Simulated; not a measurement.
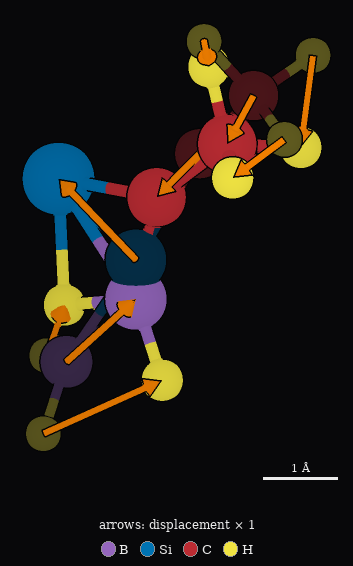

This is a relaxation of C2H5BSi. The starting structure is drawn faded, the final one solid; orange arrows show the displacements, at their true length. The two geometries are superimposed by the best rigid fit.

A ball-and-stick model, seen from a free direction.

Computed with RKS PBE0-D4/def2-TZVP. Set-up: force threshold 0.005 eV/Å; at most 200 steps.

### What did the optimiser do to the structure, and how much energy did it gain?

The largest moves after the best rigid fit, 1.81 Å, are those of Si and H atoms. By element the largest moves are H 1.81 Å, Si 1.80 Å, B 1.45 Å, C 0.84 Å. Near-neighbour distances that change, for instance: B–C 3.539 → 1.452 Å, H–Si 2.664 → 1.724 Å, B–Si 1.878 → 2.106 Å, B–H 1.178 → 1.292 Å. New bonds form: B–C (3.54 → 1.45 Å). Among the angles between lasting bonds that change: B–Si–C 161.9° → 42.9°, Si–B–H 119.6° → 54.8°, Si–B–H 122.2° → 162.6°. Groups turn about C–C by about 105°. Over 39 geometry steps the energy falls by 74.7 kcal/mol. The largest force component goes from 2.5 to 0.0044 eV/Å. The run took 110 s on 2 threads of Arm Neoverse V2, on a shared host.
